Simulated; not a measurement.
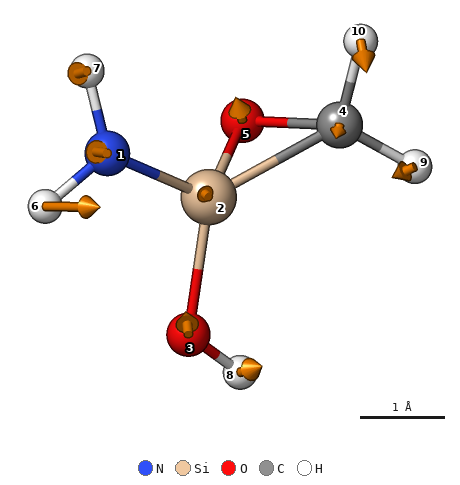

This is a relaxation of CH5NO2Si. The starting structure is drawn; orange arrows show the displacements, magnified 5 times. The two geometries are superimposed by the best rigid fit.

A ball-and-stick model, seen at a tilt.

The start comes from PBE-D4/def2-SVP.

All numbers below come from RKS PBE0-D4/def2-TZVP.

Input file:
```yaml
crystal:
  periodic: [false, false, false]
  atoms:
    - {symbol: N, position_ang: [-0.049805, 1.403685, 1.064570]}
    - {symbol: Si, position_ang: [-0.139177, -0.080802, 0.228879]}
    - {symbol: O, position_ang: [-0.479656, -1.204215, 1.411578]}
    - {symbol: C, position_ang: [0.619366, -0.455951, -1.384505]}
    - {symbol: O, position_ang: [-0.880285, -0.185231, -1.279592]}
    - {symbol: H, position_ang: [-0.327463, 1.468152, 2.043792]}
    - {symbol: H, position_ang: [-0.072371, 2.299020, 0.577386]}
    - {symbol: H, position_ang: [-0.571148, -2.115889, 1.085751]}
    - {symbol: H, position_ang: [0.841450, -1.482685, -1.742515]}
    - {symbol: H, position_ang: [1.142287, 0.302718, -2.002444]}
basis:
  gaussian: {orbitals: def2-TZVP}
hamiltonian: {xc: pbe0, dispersion: d4}
relax: {f_tol: 0.005, max_steps: 150}
```

Run as
```bash
dft run in.yaml --threads 4 --pin off --events-out ev --progress --plain --max-ram 10444MiB
```

### Describe the change and its energy.

H6 moves most after the best rigid fit: 0.18 Å. By element the largest moves are H 0.18 Å, N 0.11 Å, O 0.09 Å, Si 0.05 Å, C 0.04 Å. Near-neighbour distances that change, for instance: Si2–O5 1.684 → 1.635 Å, Si2–O3 1.666 → 1.630 Å, N1–Si2 1.706 → 1.679 Å, Si2–C4 1.822 → 1.797 Å. Bond angles that change, for instance: N1–Si2–O5 121.1° → 118.4°, Si2–O3–H8 114.4° → 117.0°. After 16 accepted moves (20 points after the start) the energy has fallen by 0.104 eV. Largest force component: 1 eV/Å at the start, 0.0045 eV/Å at the end. The line search rejected the trial steps at points 3, 6, 9, 11 of the run, counted from 0.

The PBE0-D4/def2-TZVP relaxation behind this (10 atoms in its input) took 56 s of wall time on 4 threads of Intel Xeon Platinum 8375C. The host was shared, and the program was a development build.
